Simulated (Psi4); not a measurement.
**C3H7B (SMILES C=CBC) at PBE/6-311+G(d,p) (sweep point 7)**

Aim: the vertical ionisation energy of C3H7B at PBE/6-311+G** (sweep point 7), from 2 runs. 

Program for the calculation: Psi4 1.11.

5 further runs of the same task are left out: 4 that didn't finish, 1 set aside as unsound or not needed.

### 1 The structure to begin with

C3H7B has 11 atoms, charge 0, and is taken as a singlet. As SMILES, `C=CBC`. The shape is that of a PBE0-D4/def2-TZVP optimisation. This is one conformer, not always the lowest.

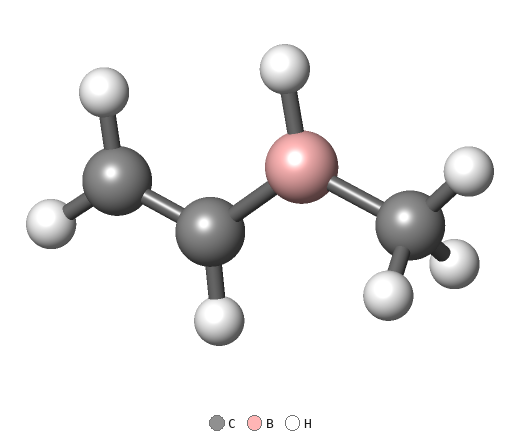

Viewed from a chosen angle; carbon grey, boron pink, hydrogen white.

### 2 A single-point energy at PBE/6-311+G(d,p) (sweep point 7)

File c3h7b.dat:

```
memory 1.6 GB

molecule molecule1 {
  0 1
  C     -1.811200     0.396800     0.970100
  C     -0.942800    -0.124700     0.097600
  B      0.556800     0.239600     0.148600
  C      1.587000    -0.368900    -0.853000
  H     -2.871700     0.158400     0.964800
  H     -1.475800     1.092700     1.734300
  H     -1.331100    -0.818800    -0.648500
  H      0.894500     1.017600     1.001800
  H      1.279900    -0.144300    -1.882900
  H      2.618100    -0.040700    -0.722200
  H      1.561700    -1.464800    -0.790200
  symmetry c1
}

set {
  puream               true
  scf_type             pk
  dft_radial_points    99
  dft_spherical_points 590
}

e, wfn = energy("pbe/6-311+G**", return_wfn=True)
```

Launch:

```console
$ psi4 -n 1 c3h7b.dat c3h7b.out
```

c3h7b.out:

```text
[...]
  Running in c1 symmetry.
[...]
  Nuclear repulsion =   98.722250610762131
[...]
  Multiplicity = 1
[...]
  Nalpha       = 15
  Nbeta        = 15
[...]
    Number of basis functions: 130
[...]
   @RKS iter   1:  -142.42282087378203   -1.46332e-01   9.08508e-03 ADIIS/DIIS
[...]
   @RKS iter  10:  -143.17140897051564   -4.45658e-08   3.51070e-07 DIIS
[...]
    Orbital Energies [Eh]
    ---------------------
    Doubly Occupied:
       1A     -9.897257     2A     -9.869145     3A     -9.851271
       4A     -6.488217     5A     -0.699424     6A     -0.629443
       7A     -0.523188     8A     -0.442112     9A     -0.391561
      10A     -0.370731    11A     -0.353848    12A     -0.335508
      13A     -0.279641    14A     -0.268065    15A     -0.263943
[...]
  @RKS Final Energy:  -143.17140897051564
   => Energetics <=
    Nuclear Repulsion Energy =             98.7222506107621314
    One-Electron Energy =                -386.2045319778007979
    Two-Electron Energy =                 167.0212514204256422
    DFT Exchange-Correlation Energy =     -22.7103790239026004
    Empirical Dispersion Energy =           0.0000000000000000
    VV10 Nonlocal Energy =                  0.0000000000000000
    Total Energy =                       -143.1714089705156425
[...]
 Multipole Moments:
 ------------------------------------------------------------------------------------
     Multipole            Electronic (a.u.)      Nuclear  (a.u.)        Total (a.u.)
 ------------------------------------------------------------------------------------
 L = 1.  Multiply by 2.5417464519 to convert [e a0] to [Debye]
 Dipole X            :         -1.1298445            0.8485777           -0.2812668
 Dipole Y            :          0.4221039           -0.5481407           -0.1260368
 Dipole Z            :          0.7886036           -0.8643149           -0.0757113
 Magnitude           :                                                    0.3173776
[...]
```

Run time: 24 s. Hardware: 1 thread of Intel Xeon 6975P-C (Granite Rapids), shared host; peak memory 0.91 GiB.

### 3 The doublet cation, same level

File c3h7b.inp:

```
memory 1600 MB

molecule {
  1 2
  C     -1.811200     0.396800     0.970100
  C     -0.942800    -0.124700     0.097600
  B      0.556800     0.239600     0.148600
  C      1.587000    -0.368900    -0.853000
  H     -2.871700     0.158400     0.964800
  H     -1.475800     1.092700     1.734300
  H     -1.331100    -0.818800    -0.648500
  H      0.894500     1.017600     1.001800
  H      1.279900    -0.144300    -1.882900
  H      2.618100    -0.040700    -0.722200
  H      1.561700    -1.464800    -0.790200
  symmetry c1
}

set globals {
  basis 6-311+G**
  reference uks
  puream true
  scf_type pk
  dft_radial_points 99
  dft_spherical_points 590
  maxiter 100
}

energy('pbe')
```

Launch:

```console
$ psi4 c3h7b.inp c3h7b.out -n 1
```

c3h7b.out:

```text
[...]
  Running in c1 symmetry.
[...]
  Nuclear repulsion =   98.722250610762131
[...]
  Multiplicity = 2
[...]
  Nalpha       = 15
  Nbeta        = 14
[...]
    Number of basis functions: 130
[...]
   @UKS iter   1:  -142.20279177200106    7.36970e-02   8.21524e-03 ADIIS/DIIS
[...]
   @UKS iter  37:  -142.79210337131730   -2.25759e-08   1.13191e-07 DIIS
[...]
   @S^2 Observed:                7.532926668E-01
[...]
    Orbital Energies [Eh]
    ---------------------
    Alpha Occupied:
       1A    -10.153674     2A    -10.138614     3A    -10.068533
       4A     -6.743156     5A     -0.960711     6A     -0.847084
       7A     -0.763744     8A     -0.688796     9A     -0.632094
      10A     -0.604153    11A     -0.565835    12A     -0.556203
      13A     -0.523665    14A     -0.513067    15A     -0.510489
    Alpha Virtual:
      16A     -0.336841    17A     -0.228723    18A     -0.159375
      19A     -0.146557    20A     -0.142918    21A     -0.111136
      22A     -0.109716    23A     -0.097814    24A     -0.086961
      25A     -0.071759    26A     -0.067312    27A     -0.055130
[...]
  @UKS Final Energy:  -142.79210337131730
   => Energetics <=
    Nuclear Repulsion Energy =             98.7222506107621314
    One-Electron Energy =                -379.0689875951331942
    Two-Electron Energy =                 159.9622924149863366
    DFT Exchange-Correlation Energy =     -22.4076588019325555
    Empirical Dispersion Energy =           0.0000000000000000
    VV10 Nonlocal Energy =                  0.0000000000000000
    Total Energy =                       -142.7921033713172960
[...]
 Multipole Moments:
 ------------------------------------------------------------------------------------
     Multipole            Electronic (a.u.)      Nuclear  (a.u.)        Total (a.u.)
 ------------------------------------------------------------------------------------
 L = 1.  Multiply by 2.5417464519 to convert [e a0] to [Debye]
 Dipole X            :         -1.2880244            0.8485777           -0.4394467
 Dipole Y            :          0.5953482           -0.5481407            0.0472076
 Dipole Z            :          1.0089295           -0.8643149            0.1446146
 Magnitude           :                                                    0.4650326
[...]
```

Run time: 1.8 min. Hardware: 1 thread of Intel Xeon 6975P-C (Granite Rapids), shared host; peak memory 0.91 GiB.

### 4 Summary of results

At PBE/6-311+G** (sweep point 7):

```
                                          quantity          value
                       singlet C3H7B: total energy  -143.17141 Eh
                      singlet C3H7B: dipole moment         0.81 D
                        singlet C3H7B: HOMO energy       -7.18 eV
                        singlet C3H7B: LUMO energy       -2.62 eV
                      singlet C3H7B: HOMO–LUMO gap        4.56 eV
                      doublet cation: total energy  -142.79210 Eh
doublet cation: HOMO energy (highest over α and β)      -13.48 eV
 doublet cation: LUMO energy (lowest over α and β)      -13.41 eV
                              doublet cation: ⟨S²⟩          0.753
vertical ionisation energy (to the doublet cation)      10.321 eV
```

What this shows: Removing an electron at fixed nuclei costs 10.32 eV (996 kJ/mol). −ε(HOMO) before ionisation, 7.18 eV, is 3.14 eV below this ionisation energy.
